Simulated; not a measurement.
```
CELL_PARAMETERS angstrom
1.92429 3.32223 0.02790
-1.92585 3.32315 0.04560
-0.04349 0.10625 9.51435
ATOMIC_POSITIONS crystal
Nb 0.34900 0.31803 0.68127
Zn 0.01580 0.99973 0.00656
Zn 0.67920 0.64846 0.31317
P 0.01376 0.98640 0.25074
P 0.68365 0.65406 0.57685
P 0.35021 0.33845 0.92422
```

Space group P1; a cell that goes back to a database of computed crystals (as listed there, or changed since), not necessarily the ambient phase; started from the MnCd2Te3-156 prototype, which need not be the ambient phase; changed on purpose from its base cell (shaken).

Theory: DFT, PBEsol, plane waves, PAW.

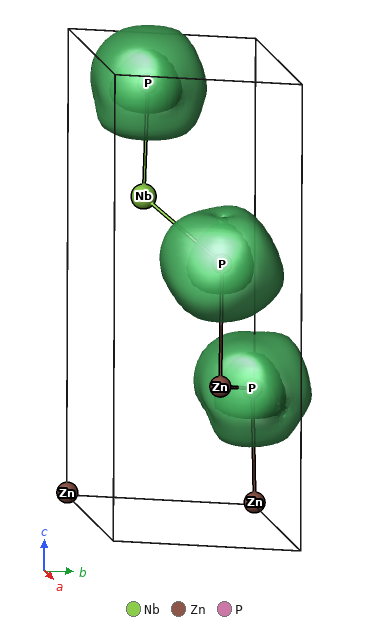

NbZn$_{2}$P$_{3}$. Isosurface of the electron localisation function at 0.7 (green), seen slightly off an axis. Only the valence region is drawn (cores and ρ < 0.01 e/Å³ removed). Sticks mark near contacts.

Core electrons are frozen (PAW), and the valence fields are smoothed inside the atomic spheres.

**What do the ELF domains correspond to?**

The surface consists of three regions wrapped around P (the valence shell of each), counted in one cell of 6 atoms. Any copies at cell faces, edges or corners count once. Along the contacts the grid gives the following. Zn–P (2.30 Å): the ELF peaks at about 0.90 in the valence shell of P, 0.8 Å from its nucleus, and is about 0.65 at the midpoint. Nb–P (2.32 Å): the ELF peaks at about 0.85 in the valence shell of P, 0.8 Å from its nucleus, and is about 0.60 at the midpoint.

The PBEsol relaxation behind this (6 atoms in its input) needed 1.7 min of wall time on 2 threads of Arm Neoverse V2, with a peak memory of 0.45 GiB. The command was `dft run input.yaml --threads 2 --pin off --max-ram 2211MiB --backend cpu --events-out ev --progress --plain --runs-dir out`. The host was shared, so the time is rough. The program was a development build.
